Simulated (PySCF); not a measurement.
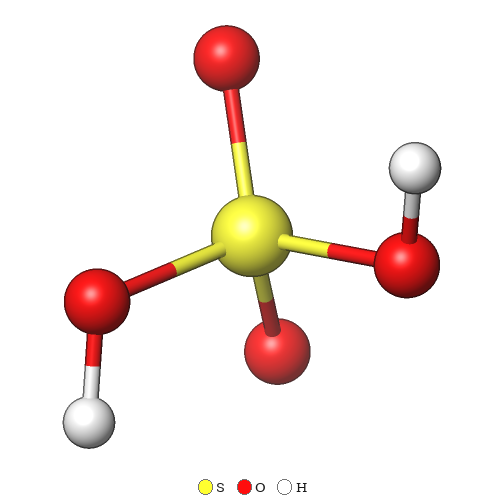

Rendered structure (ball-and-stick style).

Describe the molecule.

The molecule is H2O4S. SMILES: `O=S(=O)(O)O`. It has no ring. This geometry has C2 symmetry. Coordination, clear cases only: 2 O bent.

The parts below concern this one geometry. Atoms keep their numbers from picture to picture. The computed structure is the end point of a PBE0/def2-SVP optimisation.

**Vibrations**

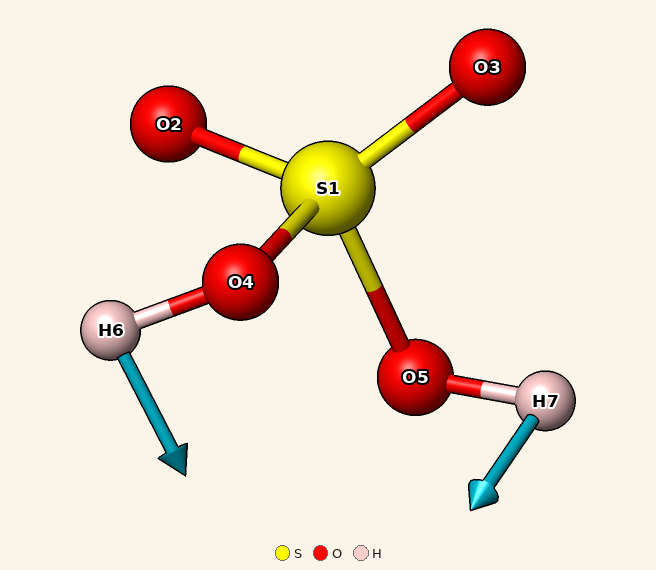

The arrows show one normal mode. Harmonic vibrations computed with RKS-based PBE0, S def2-SVP, O def2-SVP, H def2-SVP; non-relativistic; density fitting (PySCF 2.14.0) at a stationary point of the same level.

What kind of motion is it?

A torsion or out-of-plane motion in which bond lengths and bond angles hardly change.

At what wavenumber does it lie?

249 cm⁻¹, symmetry a in C2, infrared intensity 100 km/mol; it is mode 1 of 15 counted from the lowest.

**Thermal motion**

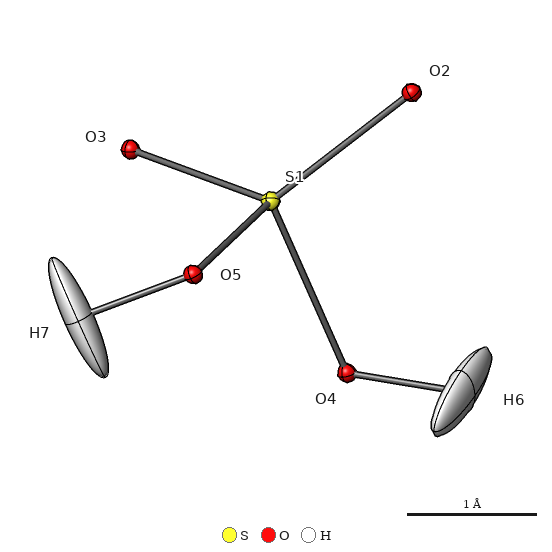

Displacement ellipsoids at the 50 % level, from the internal vibrations of the free molecule (harmonic, no overall translation or rotation; no half-axis is drawn under 0.075 Å). Vibrations computed with RKS-based PBE0, S def2-SVP, O def2-SVP, H def2-SVP; non-relativistic; density fitting (PySCF 2.14.0). Temperature: 400 K.

Which atom moves most?

H6, H7, with U_eq = 0.0447 Å².

Does H6 move more along its bond or across it?

Across it: the root-mean-square amplitude is 0.076 Å along the bond and up to 0.331 Å across, since bending and torsion are softer than stretching.

Give the displacement parameters, one line for each set of equivalent atoms.

```csv
atom,U_eq (Å²),rms amplitudes (Å)
S1,0.00053,"0.022, 0.023, 0.024"
"O2, O3",0.0016,"0.031, 0.042, 0.045"
"O4, O5",0.0018,"0.037, 0.042, 0.046"
"H6, H7",0.0447,"0.074, 0.139, 0.331"
```

**Dipole moment**

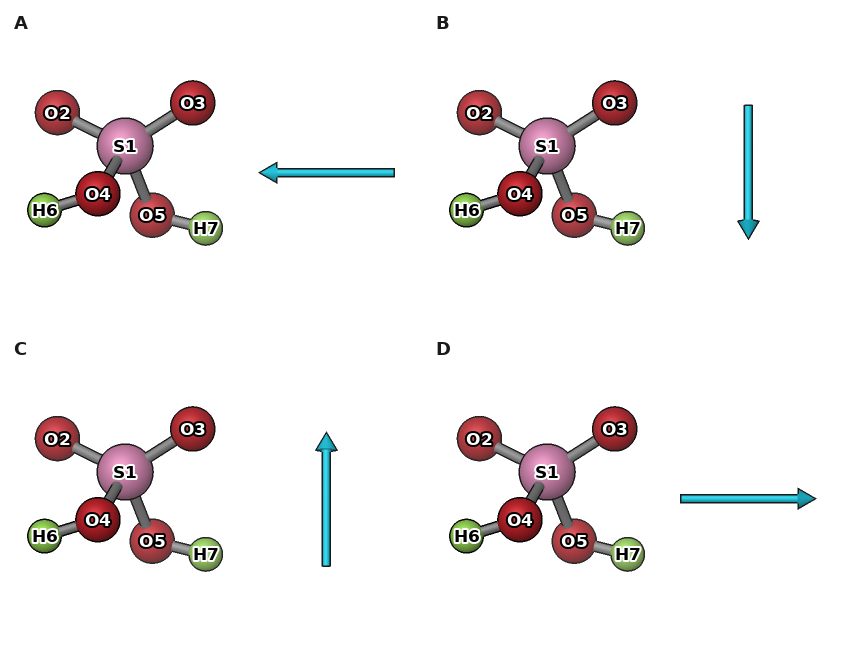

The same molecule four times, each with an arrow. Properties computed with RKS-based PBE0, S def2-SVP, O def2-SVP, H def2-SVP; non-relativistic; density fitting (PySCF 2.14.0).

Which arrow points along the dipole moment, from the negative to the positive end?

B. The dipole moment is 3.04 D; it points from the side of O2, O3 to the side of H6, H7 (the outermost atoms at the two ends).

Run time: the PySCF run behind this (7 atoms in its input) took 88 s (wall time) on 2 threads of Arm Neoverse N1. The host was shared, so the time is rough.
